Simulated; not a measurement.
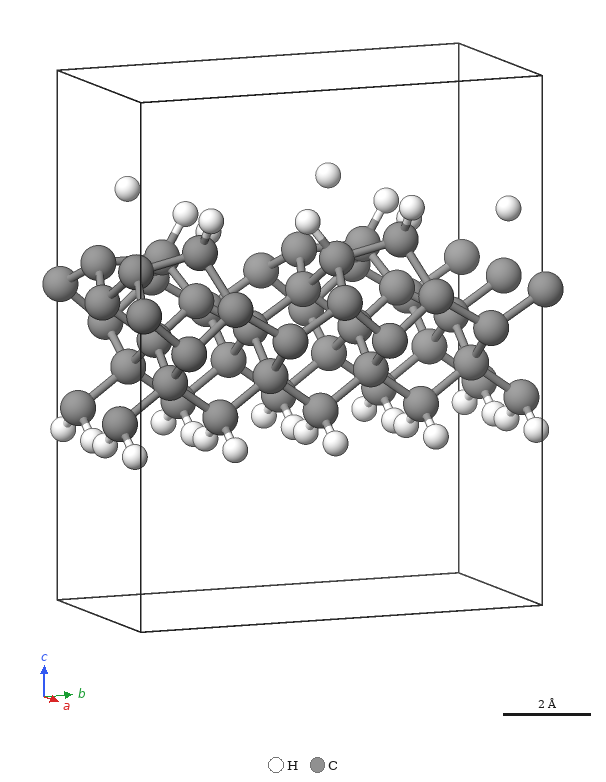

*The input geometry (ball-and-stick view of the 1 × 2 repeat of the cell, with the vacuum cut short, seen slightly off an axis). An atom can appear more than once, as a periodic image.*

## Run report: C₅H₃, molecular dynamics (part 1 of 4)

The run: molecular dynamics of C₅H₃ (slab, 32 atoms in the cell). Method and program: DFT PBE-D3(BJ), scalar-relativistic, plane waves, PAW, PAW set soft_1, no spin polarisation.

The input holds or restrains some coordinates. It belongs to a series of runs on one base structure; here: dynamics from the last frame of the run before.

Input file:
```yaml
accuracy: low
crystal:
  lattice:
    - [5.048742, 0.0, 0.0]
    - [0.0, 5.048742, 0.0]
    - [0.0, 0.0, 18.135561]
  atoms:
    - { symbol: H, position: [0.4277868, 0.0, 0.0551403] }
    - { symbol: H, position: [0.0722132, 0.0, 0.0551403] }
    - { symbol: H, position: [0.9277868, 0.0, 0.0551403] }
    - { symbol: H, position: [0.5722132, 0.0, 0.0551403] }
    - { symbol: H, position: [0.4277868, 0.5, 0.0551403] }
    - { symbol: H, position: [0.0722132, 0.5, 0.0551403] }
    - { symbol: H, position: [0.9277868, 0.5, 0.0551403] }
    - { symbol: H, position: [0.5722132, 0.5, 0.0551403] }
    - { symbol: C, position: [0.25, 0.0, 0.0901378] }
    - { symbol: C, position: [0.75, 0.0, 0.0901378] }
    - { symbol: C, position: [0.25, 0.5, 0.0901378] }
    - { symbol: C, position: [0.75, 0.5, 0.0901378] }
    - { symbol: C, position: [0.25, 0.25, 0.1393505] }
    - { symbol: C, position: [0.75, 0.25, 0.1393505] }
    - { symbol: C, position: [0.25, 0.75, 0.1393505] }
    - { symbol: C, position: [0.75, 0.75, 0.1393505] }
    - { symbol: C, position: [0.00389074, 0.23917459, 0.18728428] }
    - { symbol: C, position: [0.52081766, 0.26785149, 0.18525088] }
    - { symbol: C, position: [0.01299757, 0.73976758, 0.19542054] }
    - { symbol: C, position: [0.50982931, 0.75166556, 0.19161393] }
    - { symbol: C, position: [0.01637903, 0.00944278, 0.24098355] }
    - { symbol: C, position: [0.51006223, 0.01227223, 0.23756049] }
    - { symbol: C, position: [0.00876688, 0.46776057, 0.24099768] }
    - { symbol: C, position: [0.48072971, 0.49284208, 0.22975513] }
    - { symbol: C, position: [0.2735703, 0.09127565, 0.27761606] }
    - { symbol: C, position: [0.76860163, 0.0729184, 0.28675856] }
    - { symbol: C, position: [0.27093677, 0.41008028, 0.27914752] }
    - { symbol: C, position: [0.82417663, 0.36761845, 0.30879498] }
    - { symbol: H, position: [0.7662325, -0.07123635, 0.33690556] }
    - { symbol: H, position: [0.28544036, 0.52028417, 0.33407865] }
    - { symbol: H, position: [0.96826345, 0.36354662, 0.35609202] }
    - { symbol: H, position: [0.65107634, 0.48213444, 0.32702128] }
basis:
  ecutwfc: 420.0
kpoints:
  mp_grid: { grid: [2, 2, 1] }
hamiltonian:
  xc: pbe
  dispersion: d3bj
  pseudopotentials: { kind: paw, paw: { folder: soft_1 } }
scf:
  occupations: { method: fermi_dirac, width: 0.05 }
  lower_state_search: "off"
md:
  timestep: 0.5
  n_steps: 230
  ensemble: nvt_langevin
  temperature: 750.0
  initial_velocities: maxwell_boltzmann
  seed: 923428
  friction: 0.02
  constraints: [{ sites: [0, 1, 2, 3, 4, 5, 6, 7, 8, 9, 10, 11, 12, 13, 14, 15] }]
```

Machine: 1 thread of Arm Neoverse V2, 24 GiB of memory available, shared host.

Command:
```bash
dft run input.yaml --threads 1 --pin off --max-ram 3072MiB --backend cpu --events-out ev --progress --plain --runs-dir out
```

Output:
```
Warning: md: disabling space-group detection — thermal motion breaks the input geometry's symmetry, so no spatial operation reduces the k-mesh or symmetrises the density; time reversal is kept, so that k and −k are solved as one point where they differ and the mesh holds both, and exact exchange and, on two spinor components, a DFT+U term hold to it where the run has them: on two components no moment then forms, and a state that bears one, which a typed moment (crystal.atoms[].spin; refused beside efield: under a hybrid functional) reaches, can lie lower, under hf by electronvolts; crystal.symmetry.detect: false (a key that needs symmetry detection or time reversal refuses this as the deck is read) with time_reversal: false beside it drops time reversal too
Engine: dft, aarch64-unknown-linux-gnu
Pseudopotentials: kind: paw
Pseudopotential: H, paw, valence charge 1, recommended cutoff 420 eV (normal), [file]
Pseudopotential: C, paw, valence charge 4, recommended cutoff 420 eV (normal), [file]
Functional definition: PBE
  parameter kappa = 0.804
  parameter beta = 0.06672455060314922
  exchange = pbe_x(kappa = kappa, mu = beta*pi^2/3)
  correlation = pbe_c(beta = beta)
Crystal: 32 atoms, lattice volume = 462.272 Å³
Basis set: ecut = 420 eV, 9049 PW (Γ), exchange–correlation on 72×72×250 points (8 copies of the dense FFT grid, shifted against one another)
Bands: 78, of which v1, the nominal top of the filled ones, is band 46 counted from 1 (45 counted from 0)
Symmetry: 1 space group operations
k-points: 4
Non-local potential: H, projectors of the file, l = 0: 2, l = 1: 1
Non-local potential: C, projectors of the file, l = 0: 2, l = 1: 2, l = 2: 1
PAW form: soft (Blöchl's): semilocal exchange-correlation on the pseudo side does not see the compensation charge
PAW one-centre angular grid: H, 110 points (default); XC on 64 Gauss nodes
PAW one-centre angular grid: C, 110 points (default); XC on 64 Gauss nodes
Initial density: superposition of atomic densities (neutral atoms: chi_scale 0, normalization atom)
Initial wavefunctions: pseudopotential atomic-orbital guess
Functional: x = pbe(κ = 0.804, μ = 0.2195149727645171), c = pbe(β = 0.06672455060314922)
SCF iter   1: F=—  HF=-5204.647692 eV  |F-HF|=—  |Δ(HF+E_count)|=         —  Δρ=8.90e-2  dr2=3.48e1  ethr=3.10e-3  ⟨swp⟩=8.2  Hψ=1735  notcnv=0  defer=78
preconditioner: auto → LDOS  [insulator: Δε(μ)=0.239 eV  Ē_g=16.929 eV  σ=0.050 eV  W_gap=0.83  n_scr=76 (ndim 8)  ℏωp=16.6 eV  f_vac=0.561  D(μ)=2.22/eV (n_scr^D=4)  ε∞_Penn≈2.0  β→1.0]
SCF iter   2: F=—  HF=-5197.718845 eV  |F-HF|=—  |Δ(HF+E_count)|=    6.93e0  Δρ=5.15e-2  dr2=4.38e1  ethr=3.10e-3  ⟨swp⟩=4.8  Hψ=831  notcnv=0  defer=108
SCF iter   3: F=—  HF=-5192.147521 eV  |F-HF|=—  |Δ(HF+E_count)|=    5.57e0  Δρ=8.54e-3  dr2=7.51e-1  ethr=3.10e-3  ⟨swp⟩=4.5  Hψ=744  notcnv=0  defer=93
SCF iter   4: F=—  HF=-5192.036383 eV  |F-HF|=—  |Δ(HF+E_count)|=   1.11e-1  Δρ=3.22e-3  dr2=1.19e-1  ethr=8.16e-4  ⟨swp⟩=3.5  Hψ=465  notcnv=0  defer=93
SCF iter   5: F=—  HF=-5192.018475 eV  |F-HF|=—  |Δ(HF+E_count)|=   1.79e-2  Δρ=1.80e-3  dr2=3.01e-2  ethr=1.29e-4  ⟨swp⟩=3.8  Hψ=498  notcnv=0  defer=91
SCF iter   6: F=—  HF=-5192.016416 eV  |F-HF|=—  |Δ(HF+E_count)|=   2.06e-3  Δρ=9.47e-4  dr2=9.39e-3  ethr=3.27e-5  ⟨swp⟩=3.0  Hψ=430  notcnv=0  defer=91
SCF iter   7: F=—  HF=-5192.015128 eV  |F-HF|=—  |Δ(HF+E_count)|=   1.29e-3  Δρ=2.57e-4  dr2=8.36e-4  ethr=1.02e-5  ⟨swp⟩=2.0  Hψ=409  notcnv=0  defer=91
SCF iter   8: F=—  HF=-5192.015276 eV  |F-HF|=—  |Δ(HF+E_count)|=   1.48e-4  Δρ=1.22e-4  dr2=1.91e-4  ethr=9.09e-7  ⟨swp⟩=2.0  Hψ=355  notcnv=0  defer=91
SCF iter   9: F=—  HF=-5192.015359 eV  |F-HF|=—  |Δ(HF+E_count)|=   8.23e-5  Δρ=6.63e-5  dr2=4.94e-5  ethr=2.07e-7  ⟨swp⟩=2.5  Hψ=386  notcnv=0  defer=91
SCF iter  10: F=—  HF=-5192.015327 eV  |F-HF|=—  |Δ(HF+E_count)|=   3.14e-5  Δρ=4.25e-5  dr2=1.75e-5  ethr=5.37e-8  ⟨swp⟩=2.5  Hψ=365  notcnv=0  defer=91
SCF iter  11: F=—  HF=-5192.015276 eV  |F-HF|=—  |Δ(HF+E_count)|=   5.13e-5  Δρ=1.77e-5  dr2=2.51e-6  ethr=1.90e-8  ⟨swp⟩=2.2  Hψ=434  notcnv=0  defer=91
SCF iter  12: F=—  HF=-5192.015277 eV  |F-HF|=—  |Δ(HF+E_count)|=   5.90e-7  Δρ=7.80e-6  dr2=3.89e-7  ethr=2.73e-9  ⟨swp⟩=2.0  Hψ=338  notcnv=0  defer=91
SCF iter  13: F=—  HF=-5192.015277 eV  |F-HF|=—  |Δ(HF+E_count)|=   2.41e-7  Δρ=2.86e-6  dr2=5.28e-8  ethr=4.22e-10  ⟨swp⟩=2.0  Hψ=360  notcnv=0  defer=91
SCF iter  14: F=-5192.015277 eV  HF=-5192.015277 eV  |F-HF|=1.99e-8  |Δ(HF+E_count)|=   9.70e-8  Δρ=1.10e-6  dr2=6.44e-9  ethr=3.48e-11  ⟨swp⟩=4.5  Hψ=881  notcnv=0
SCF 1 converged in 14 iterations: F = -5192.015277 eV  dr2 = 6.44e-9
  greatest PAW one-centre occupation: 0.676 electrons in one spin orbital (limit 2), on the C atom at site 23 (counted from 0), in its partial waves of l = 0
md step     0: t =     0.00 fs  T =   750.0 K  F+E_penalty+E_count = -5192.01527704 eV  E_kin = 1.551120 eV  (14 SCF iters)
Initial density: handed on by an earlier stage of this run
Initial wavefunctions: those handed on with the density
iter 1 solved again at ethr=2.27e-5 eV; its pass at ethr=3.10e-3 eV (dr2=2.09e-2 eV) is discarded
SCF iter   1: F=—  HF=-5191.987852 eV  |F-HF|=—  |Δ(HF+E_count)|=         —  Δρ=2.15e-3  dr2=2.01e-2  ethr=2.27e-5  ⟨swp⟩=7.0  Hψ=1551  notcnv=0
preconditioner: auto → LDOS  [insulator: Δε(μ)=0.220 eV  Ē_g=15.191 eV  σ=0.050 eV  W_gap=0.79  n_scr=76 (ndim 8)  ℏωp=16.6 eV  f_vac=0.596  D(μ)=2.73/eV (n_scr^D=4)  ε∞_Penn≈2.2  β→1.0]
SCF iter   2: F=—  HF=-5191.985988 eV  |F-HF|=—  |Δ(HF+E_count)|=   1.86e-3  Δρ=1.14e-3  dr2=7.60e-3  ethr=2.18e-5  ⟨swp⟩=2.2  Hψ=580  notcnv=0  defer=25
SCF iter   3: F=—  HF=-5191.984226 eV  |F-HF|=—  |Δ(HF+E_count)|=   1.76e-3  Δρ=3.14e-4  dr2=6.18e-4  ethr=8.26e-6  ⟨swp⟩=2.0  Hψ=547  notcnv=0  defer=25
SCF iter   4: F=—  HF=-5191.984121 eV  |F-HF|=—  |Δ(HF+E_count)|=   1.05e-4  Δρ=1.17e-4  dr2=9.81e-5  ethr=6.72e-7  ⟨swp⟩=2.0  Hψ=415  notcnv=0  defer=26
SCF iter   5: F=—  HF=-5191.984075 eV  |F-HF|=—  |Δ(HF+E_count)|=   4.63e-5  Δρ=6.38e-5  dr2=3.00e-5  ethr=1.07e-7  ⟨swp⟩=2.2  Hψ=382  notcnv=0  defer=26
SCF iter   6: F=—  HF=-5191.984017 eV  |F-HF|=—  |Δ(HF+E_count)|=   5.81e-5  Δρ=3.34e-5  dr2=6.77e-6  ethr=3.26e-8  ⟨swp⟩=2.0  Hψ=397  notcnv=0  defer=4
SCF iter   7: F=—  HF=-5191.984018 eV  |F-HF|=—  |Δ(HF+E_count)|=   6.03e-7  Δρ=1.06e-5  dr2=5.59e-7  ethr=7.35e-9  ⟨swp⟩=2.2  Hψ=430  notcnv=0  defer=4
SCF iter   8: F=—  HF=-5191.984018 eV  |F-HF|=—  |Δ(HF+E_count)|=   4.64e-7  Δρ=3.99e-6  dr2=7.43e-8  ethr=6.08e-10  ⟨swp⟩=2.5  Hψ=416  notcnv=0  defer=4
SCF iter   9: F=-5191.984018 eV  HF=-5191.984018 eV  |F-HF|=2.53e-8  |Δ(HF+E_count)|=   1.85e-7  Δρ=1.62e-6  dr2=1.46e-8  ethr=3.48e-11  ⟨swp⟩=5.0  Hψ=923  notcnv=0
SCF 2 converged in 9 iterations: F = -5191.984018 eV  dr2 = 1.46e-8
md step     1: t =     0.50 fs  T =   725.5 K  F+E_penalty+E_count = -5191.98401833 eV  E_kin = 1.500413 eV  (9 SCF iters, 3 dispersion substeps)
[... from here on the SCF iterations and repeated set-up lines of each step are left out, up to the last step ...]
md step     2: t =     1.00 fs  T =   692.5 K  F+E_penalty+E_count = -5191.92057891 eV  E_kin = 1.432255 eV  (9 SCF iters, 3 dispersion substeps)
md step     3: t =     1.50 fs  T =   656.7 K  F+E_penalty+E_count = -5191.83279742 eV  E_kin = 1.358173 eV  (9 SCF iters, 3 dispersion substeps)
md step     4: t =     2.00 fs  T =   592.4 K  F+E_penalty+E_count = -5191.74782734 eV  E_kin = 1.225099 eV  (8 SCF iters, 3 dispersion substeps)
md step     5: t =     2.50 fs  T =   568.6 K  F+E_penalty+E_count = -5191.68928387 eV  E_kin = 1.175903 eV  (5 SCF iters, 3 dispersion substeps)
md step     6: t =     3.00 fs  T =   627.7 K  F+E_penalty+E_count = -5191.66426921 eV  E_kin = 1.298258 eV  (5 SCF iters, 3 dispersion substeps)
md step     7: t =     3.50 fs  T =   592.9 K  F+E_penalty+E_count = -5191.66506095 eV  E_kin = 1.226187 eV  (5 SCF iters, 3 dispersion substeps)
md step     8: t =     4.00 fs  T =   607.1 K  F+E_penalty+E_count = -5191.67296759 eV  E_kin = 1.255665 eV  (5 SCF iters, 3 dispersion substeps)
md step     9: t =     4.50 fs  T =   601.4 K  F+E_penalty+E_count = -5191.65972358 eV  E_kin = 1.243715 eV  (5 SCF iters, 3 dispersion substeps)
md step    10: t =     5.00 fs  T =   597.3 K  F+E_penalty+E_count = -5191.60472407 eV  E_kin = 1.235384 eV  (8 SCF iters, 3 dispersion substeps)
md step    11: t =     5.50 fs  T =   542.8 K  F+E_penalty+E_count = -5191.50838871 eV  E_kin = 1.122573 eV  (5 SCF iters, 3 dispersion substeps)
md step    12: t =     6.00 fs  T =   534.6 K  F+E_penalty+E_count = -5191.39226966 eV  E_kin = 1.105720 eV  (5 SCF iters, 3 dispersion substeps)
md step    13: t =     6.50 fs  T =   433.0 K  F+E_penalty+E_count = -5191.28056299 eV  E_kin = 0.895603 eV  (5 SCF iters, 3 dispersion substeps)
md step    14: t =     7.00 fs  T =   395.7 K  F+E_penalty+E_count = -5191.20263454 eV  E_kin = 0.818416 eV  (5 SCF iters, 3 dispersion substeps)
md step    15: t =     7.50 fs  T =   361.4 K  F+E_penalty+E_count = -5191.17518066 eV  E_kin = 0.747527 eV  (5 SCF iters, 3 dispersion substeps)
md step    16: t =     8.00 fs  T =   391.1 K  F+E_penalty+E_count = -5191.19022557 eV  E_kin = 0.808842 eV  (5 SCF iters, 3 dispersion substeps)
md step    17: t =     8.50 fs  T =   401.5 K  F+E_penalty+E_count = -5191.22673916 eV  E_kin = 0.830363 eV  (5 SCF iters, 3 dispersion substeps)
md step    18: t =     9.00 fs  T =   407.3 K  F+E_penalty+E_count = -5191.27508536 eV  E_kin = 0.842363 eV  (5 SCF iters, 3 dispersion substeps)
md step    19: t =     9.50 fs  T =   417.6 K  F+E_penalty+E_count = -5191.32692711 eV  E_kin = 0.863642 eV  (5 SCF iters, 3 dispersion substeps)
md step    20: t =    10.00 fs  T =   434.2 K  F+E_penalty+E_count = -5191.36766679 eV  E_kin = 0.897931 eV  (8 SCF iters, 3 dispersion substeps)
md step    21: t =    10.50 fs  T =   442.7 K  F+E_penalty+E_count = -5191.39151020 eV  E_kin = 0.915641 eV  (5 SCF iters, 3 dispersion substeps)
md step    22: t =    11.00 fs  T =   420.6 K  F+E_penalty+E_count = -5191.39447601 eV  E_kin = 0.869856 eV  (5 SCF iters, 3 dispersion substeps)
md step    23: t =    11.50 fs  T =   378.6 K  F+E_penalty+E_count = -5191.37733320 eV  E_kin = 0.783005 eV  (5 SCF iters, 3 dispersion substeps)
md step    24: t =    12.00 fs  T =   356.5 K  F+E_penalty+E_count = -5191.34738563 eV  E_kin = 0.737284 eV  (5 SCF iters, 3 dispersion substeps)
md step    25: t =    12.50 fs  T =   374.9 K  F+E_penalty+E_count = -5191.32497896 eV  E_kin = 0.775405 eV  (6 SCF iters, 3 dispersion substeps)
md step    26: t =    13.00 fs  T =   357.5 K  F+E_penalty+E_count = -5191.33102366 eV  E_kin = 0.739452 eV  (5 SCF iters, 3 dispersion substeps)
md step    27: t =    13.50 fs  T =   413.3 K  F+E_penalty+E_count = -5191.37831304 eV  E_kin = 0.854789 eV  (5 SCF iters, 3 dispersion substeps)
md step    28: t =    14.00 fs  T =   450.4 K  F+E_penalty+E_count = -5191.45504783 eV  E_kin = 0.931474 eV  (5 SCF iters, 3 dispersion substeps)
md step    29: t =    14.50 fs  T =   463.2 K  F+E_penalty+E_count = -5191.54258249 eV  E_kin = 0.958042 eV  (6 SCF iters, 3 dispersion substeps)
md step    30: t =    15.00 fs  T =   462.7 K  F+E_penalty+E_count = -5191.62210243 eV  E_kin = 0.956842 eV  (8 SCF iters, 3 dispersion substeps)
md step    31: t =    15.50 fs  T =   520.2 K  F+E_penalty+E_count = -5191.67530703 eV  E_kin = 1.075771 eV  (5 SCF iters, 3 dispersion substeps)
md step    32: t =    16.00 fs  T =   550.6 K  F+E_penalty+E_count = -5191.69808536 eV  E_kin = 1.138764 eV  (5 SCF iters, 3 dispersion substeps)
md step    33: t =    16.50 fs  T =   586.0 K  F+E_penalty+E_count = -5191.69230284 eV  E_kin = 1.212013 eV  (5 SCF iters, 3 dispersion substeps)
md step    34: t =    17.00 fs  T =   584.0 K  F+E_penalty+E_count = -5191.66599193 eV  E_kin = 1.207811 eV  (5 SCF iters, 3 dispersion substeps)
md step    35: t =    17.50 fs  T =   572.3 K  F+E_penalty+E_count = -5191.64238351 eV  E_kin = 1.183702 eV  (5 SCF iters, 3 dispersion substeps)
md step    36: t =    18.00 fs  T =   570.8 K  F+E_penalty+E_count = -5191.63932968 eV  E_kin = 1.180580 eV  (6 SCF iters, 3 dispersion substeps)
md step    37: t =    18.50 fs  T =   568.3 K  F+E_penalty+E_count = -5191.65840213 eV  E_kin = 1.175333 eV  (6 SCF iters, 3 dispersion substeps)
md step    38: t =    19.00 fs  T =   538.2 K  F+E_penalty+E_count = -5191.69925581 eV  E_kin = 1.113164 eV  (5 SCF iters, 3 dispersion substeps)
md step    39: t =    19.50 fs  T =   527.1 K  F+E_penalty+E_count = -5191.75769262 eV  E_kin = 1.090058 eV  (7 SCF iters, 3 dispersion substeps)
md step    40: t =    20.00 fs  T =   554.0 K  F+E_penalty+E_count = -5191.82130824 eV  E_kin = 1.145738 eV  (9 SCF iters, 3 dispersion substeps)
md step    41: t =    20.50 fs  T =   615.3 K  F+E_penalty+E_count = -5191.88233657 eV  E_kin = 1.272547 eV  (5 SCF iters, 3 dispersion substeps)
md step    42: t =    21.00 fs  T =   643.6 K  F+E_penalty+E_count = -5191.92091361 eV  E_kin = 1.331018 eV  (6 SCF iters, 3 dispersion substeps)
md step    43: t =    21.50 fs  T =   645.3 K  F+E_penalty+E_count = -5191.91355078 eV  E_kin = 1.334562 eV  (5 SCF iters, 3 dispersion substeps)
md step    44: t =    22.00 fs  T =   614.6 K  F+E_penalty+E_count = -5191.85539808 eV  E_kin = 1.271002 eV  (6 SCF iters, 3 dispersion substeps)
md step    45: t =    22.50 fs  T =   593.6 K  F+E_penalty+E_count = -5191.77469904 eV  E_kin = 1.227575 eV  (7 SCF iters, 3 dispersion substeps)
md step    46: t =    23.00 fs  T =   556.8 K  F+E_penalty+E_count = -5191.71623896 eV  E_kin = 1.151472 eV  (7 SCF iters, 3 dispersion substeps)
md step    47: t =    23.50 fs  T =   569.2 K  F+E_penalty+E_count = -5191.69143714 eV  E_kin = 1.177178 eV  (6 SCF iters, 3 dispersion substeps)
md step    48: t =    24.00 fs  T =   547.3 K  F+E_penalty+E_count = -5191.69126737 eV  E_kin = 1.131889 eV  (5 SCF iters, 3 dispersion substeps)
md step    49: t =    24.50 fs  T =   539.3 K  F+E_penalty+E_count = -5191.70187300 eV  E_kin = 1.115385 eV  (5 SCF iters, 3 dispersion substeps)
md step    50: t =    25.00 fs  T =   576.7 K  F+E_penalty+E_count = -5191.70174923 eV  E_kin = 1.192807 eV  (10 SCF iters, 3 dispersion substeps)
md step    51: t =    25.50 fs  T =   576.0 K  F+E_penalty+E_count = -5191.68650761 eV  E_kin = 1.191307 eV  (6 SCF iters, 3 dispersion substeps)
md step    52: t =    26.00 fs  T =   544.4 K  F+E_penalty+E_count = -5191.65948020 eV  E_kin = 1.125872 eV  (5 SCF iters, 3 dispersion substeps)
md step    53: t =    26.50 fs  T =   561.8 K  F+E_penalty+E_count = -5191.62557688 eV  E_kin = 1.161900 eV  (5 SCF iters, 3 dispersion substeps)
md step    54: t =    27.00 fs  T =   554.2 K  F+E_penalty+E_count = -5191.59309759 eV  E_kin = 1.146167 eV  (5 SCF iters, 3 dispersion substeps)
md step    55: t =    27.50 fs  T =   579.4 K  F+E_penalty+E_count = -5191.56103408 eV  E_kin = 1.198363 eV  (7 SCF iters, 3 dispersion substeps)
md step    56: t =    28.00 fs  T =   562.5 K  F+E_penalty+E_count = -5191.52986579 eV  E_kin = 1.163421 eV  (7 SCF iters, 3 dispersion substeps)
md step    57: t =    28.50 fs  T =   554.4 K  F+E_penalty+E_count = -5191.50298466 eV  E_kin = 1.146563 eV  (6 SCF iters, 3 dispersion substeps)
md step    58: t =    29.00 fs  T =   578.5 K  F+E_penalty+E_count = -5191.46907670 eV  E_kin = 1.196502 eV  (6 SCF iters, 3 dispersion substeps)
md step    59: t =    29.50 fs  T =   568.4 K  F+E_penalty+E_count = -5191.42963715 eV  E_kin = 1.175564 eV  (6 SCF iters, 3 dispersion substeps)
md step    60: t =    30.00 fs  T =   568.3 K  F+E_penalty+E_count = -5191.39079512 eV  E_kin = 1.175232 eV  (10 SCF iters, 3 dispersion substeps)
md step    61: t =    30.50 fs  T =   528.0 K  F+E_penalty+E_count = -5191.34974945 eV  E_kin = 1.091939 eV  (6 SCF iters, 3 dispersion substeps)
md step    62: t =    31.00 fs  T =   516.1 K  F+E_penalty+E_count = -5191.31276081 eV  E_kin = 1.067470 eV  (6 SCF iters, 3 dispersion substeps)
md step    63: t =    31.50 fs  T =   483.5 K  F+E_penalty+E_count = -5191.28171305 eV  E_kin = 0.999975 eV  (6 SCF iters, 3 dispersion substeps)
md step    64: t =    32.00 fs  T =   484.4 K  F+E_penalty+E_count = -5191.25914560 eV  E_kin = 1.001868 eV  (5 SCF iters, 3 dispersion substeps)
md step    65: t =    32.50 fs  T =   495.3 K  F+E_penalty+E_count = -5191.24185268 eV  E_kin = 1.024375 eV  (6 SCF iters, 3 dispersion substeps)
md step    66: t =    33.00 fs  T =   513.4 K  F+E_penalty+E_count = -5191.23145573 eV  E_kin = 1.061755 eV  (6 SCF iters, 3 dispersion substeps)
md step    67: t =    33.50 fs  T =   537.8 K  F+E_penalty+E_count = -5191.22484702 eV  E_kin = 1.112180 eV  (6 SCF iters, 3 dispersion substeps)
md step    68: t =    34.00 fs  T =   506.7 K  F+E_penalty+E_count = -5191.22066039 eV  E_kin = 1.047995 eV  (7 SCF iters, 3 dispersion substeps)
md step    69: t =    34.50 fs  T =   531.7 K  F+E_penalty+E_count = -5191.23189847 eV  E_kin = 1.099691 eV  (8 SCF iters, 3 dispersion substeps)
md step    70: t =    35.00 fs  T =   556.3 K  F+E_penalty+E_count = -5191.24696034 eV  E_kin = 1.150430 eV  (9 SCF iters, 3 dispersion substeps)
md step    71: t =    35.50 fs  T =   572.7 K  F+E_penalty+E_count = -5191.25252306 eV  E_kin = 1.184363 eV  (7 SCF iters, 3 dispersion substeps)
md step    72: t =    36.00 fs  T =   591.2 K  F+E_penalty+E_count = -5191.25270170 eV  E_kin = 1.222748 eV  (7 SCF iters, 3 dispersion substeps)
md step    73: t =    36.50 fs  T =   614.1 K  F+E_penalty+E_count = -5191.24142573 eV  E_kin = 1.270032 eV  (5 SCF iters, 3 dispersion substeps)
md step    74: t =    37.00 fs  T =   584.0 K  F+E_penalty+E_count = -5191.22500444 eV  E_kin = 1.207783 eV  (6 SCF iters, 3 dispersion substeps)
md step    75: t =    37.50 fs  T =   598.4 K  F+E_penalty+E_count = -5191.22322252 eV  E_kin = 1.237558 eV  (7 SCF iters, 3 dispersion substeps)
md step    76: t =    38.00 fs  T =   588.6 K  F+E_penalty+E_count = -5191.24493009 eV  E_kin = 1.217294 eV  (6 SCF iters, 3 dispersion substeps)
automatic band count: iteration 1 solves 53 bands in place of 78: the levels show a gap, and the empty bands left out lie too high to hold charge; the band table lists the bands solved (type scf.n_extra_bands for more)
preconditioner: auto → LDOS  [insulator: Δε(μ)=0.153 eV  Ē_g=12.177 eV  σ=0.050 eV  W_gap=0.64  n_scr=76 (ndim 8)  ℏωp=16.6 eV  f_vac=0.592  D(μ)=6.03/eV (n_scr^D=28)  ε∞_Penn≈2.9  β→1.0]
md step    77: t =    38.50 fs  T =   589.2 K  F+E_penalty+E_count = -5191.29019177 eV  E_kin = 1.218629 eV  (7 SCF iters, 3 dispersion substeps)
```

Timing: the PBE-D3(BJ) dynamics run behind this (32 atoms in its input) took 17 min of wall time on one thread of Arm Neoverse V2. The machine was shared, so the time is rough. The program was a development build.
